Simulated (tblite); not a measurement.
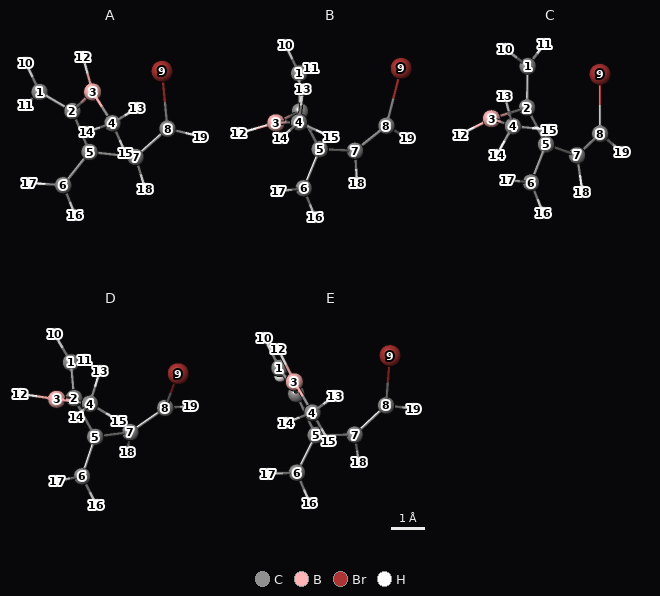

5 geometries from one relaxation of C7H10BBr, in shuffled order. A ball-and-stick model, seen from a free direction.

The calculation used GFN2-xTB geometry optimisation, gas phase (tblite 0.8.0). 

Put them in the order of the run, from the start to the converged end.

Answer. C, B, D, E, A. They are steps 0, 76, 124, 186, 242, at +45.6 kcal/mol, +12.4 kcal/mol, +3.61 kcal/mol, +2.18 kcal/mol relative to the last. H11 moves most after the best rigid fit: 3.23 Å. Largest moves by element: H 3.23 Å, Br 2.40 Å, C 1.81 Å, B 1.52 Å. Some distances before and after: B3–Br9 5.203 → 2.597 Å, C2–B3 1.662 → 1.572 Å, C2–C5 1.402 → 1.479 Å, C5–C6 1.405 → 1.338 Å. Among the angles between lasting bonds that change: C1–C2–C5 139.6° → 118.5°, C2–C5–C7 139.2° → 120.2°, C1–C2–B3 106.9° → 122.3°. Among other motions, groups turn about C2–C5 by about 125°, C2–B3 by about 115°, B3–C4 by about 50°. Over 242 geometry steps the energy falls by 45.6 kcal/mol.

Timing: the GFN2-xTB geometry optimisation behind this (19 atoms in its input) took 7.4 s of wall time on one thread of Intel Xeon at 2.5 GHz, with a peak memory of 0.18 GiB. The host was shared, so the time is rough.
